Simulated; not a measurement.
```yaml
atoms:
  - { symbol: C, position_ang: [-0.6424, -0.7522, -0.0186] }
  - { symbol: Br, position_ang: [-1.5042, -0.7159, 1.6330] }
  - { symbol: Br, position_ang: [2.0057, 2.0783, -0.1330] }
  - { symbol: Cl, position_ang: [-0.1581, 0.6576, -0.7187] }
  - { symbol: Cl, position_ang: [0.0803, -2.2193, -0.4923] }
```

Geometry: r2SCAN-D4/def2-SVP.

Computed with isolated molecule in a Gaussian basis; Kohn-Sham density functional theory, functional PBE0.

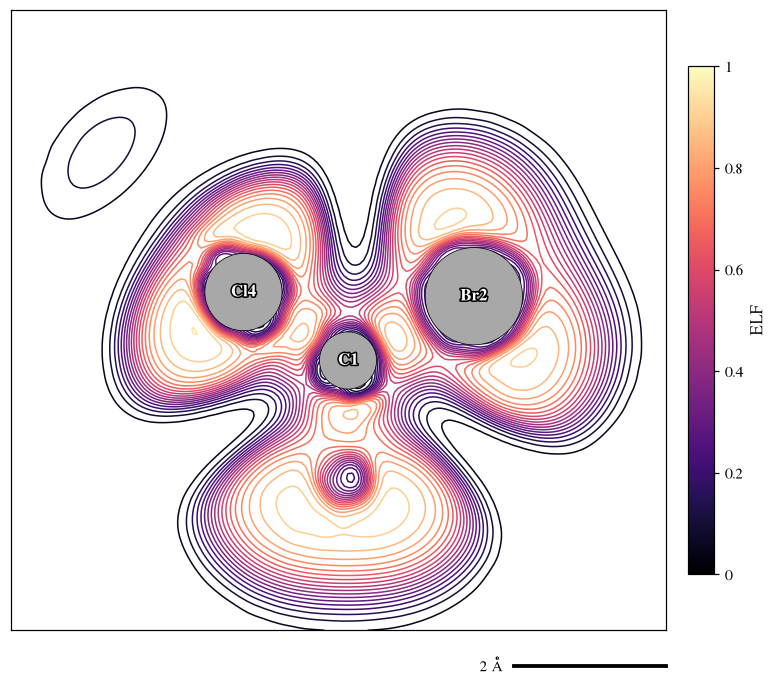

CBr2Cl2. ELF on the plane of atoms Br2, C1 and Cl4. Grey discs cover the atomic cores.

> What do the fields say about this system?

- The plane passes through C, Br and Cl nuclei.
- C–Cl (1.65 Å): the ELF peaks at about 0.85 between the atoms; a covalent bond.
- C–Br (1.86 Å): the ELF peaks at about 0.90 between the atoms; a covalent bond.
- The ELF also peaks beside Cl5, Br2 and Cl4, away from the bonds: lone-pair regions.

Timing: the run behind this (5 atoms in its input) took 19 s on 2 threads of Arm Neoverse V2. Launch command: `dft run input.yaml --threads 2 --pin off --max-ram 4350MiB --events-out events.jsonl --progress --plain --runs-dir runs`. The host was shared, so the time is rough. The program was a development build.
